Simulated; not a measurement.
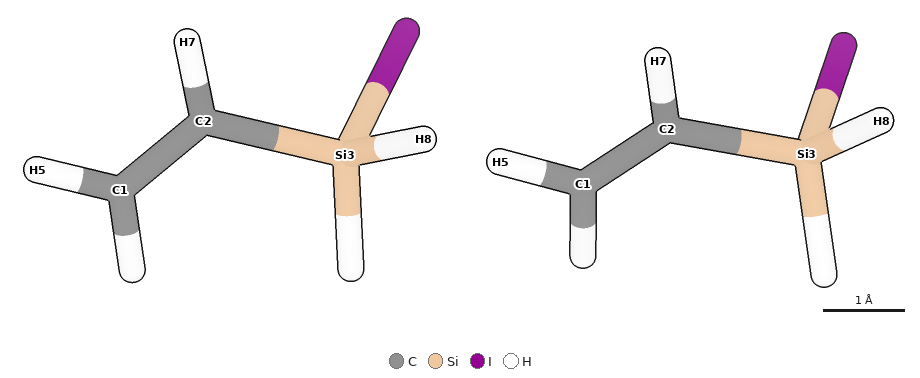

Two geometries of C$_{2}$H$_{5}$ISi (coarse preliminary run), drawn at one scale. One is the start of a relaxation, the other its converged end. A stick model, seen from a free direction.

These are results of RKS PBE-D4/def2-SVP, not measurements. Set-up: force threshold 0.03 eV/Å; at most 200 steps.

Q: Which one is relaxed?

A: The left one is the relaxed one. The start comes from a force field. The largest moves after the best rigid fit, 0.38 Å, are those of H atoms. By element the largest moves are H 0.38 Å, I 0.35 Å, C 0.12 Å, Si 0.02 Å. Some distances before and after: I–Si 2.365 → 2.479 Å, C–C 1.283 → 1.349 Å, C–Si 1.833 → 1.868 Å, C–H 1.134 → 1.104 Å. Bond angles that change, for instance: C–Si–H 107.1° → 112.2°, I–Si–H 112.8° → 108.2°, H–C–H 111.5° → 116.1°. Among other motions, groups turn about C–Si by about 20°. The energy falls by 31.0 kJ/mol in 7 geometry steps. Largest force component: 4.7 eV/Å at the start, 0.014 eV/Å at the end. The run took about 30 core-seconds on a shared host.

Hardware used: 4 threads of Arm Neoverse V1. The machine was shared with other jobs. The program was a development build.
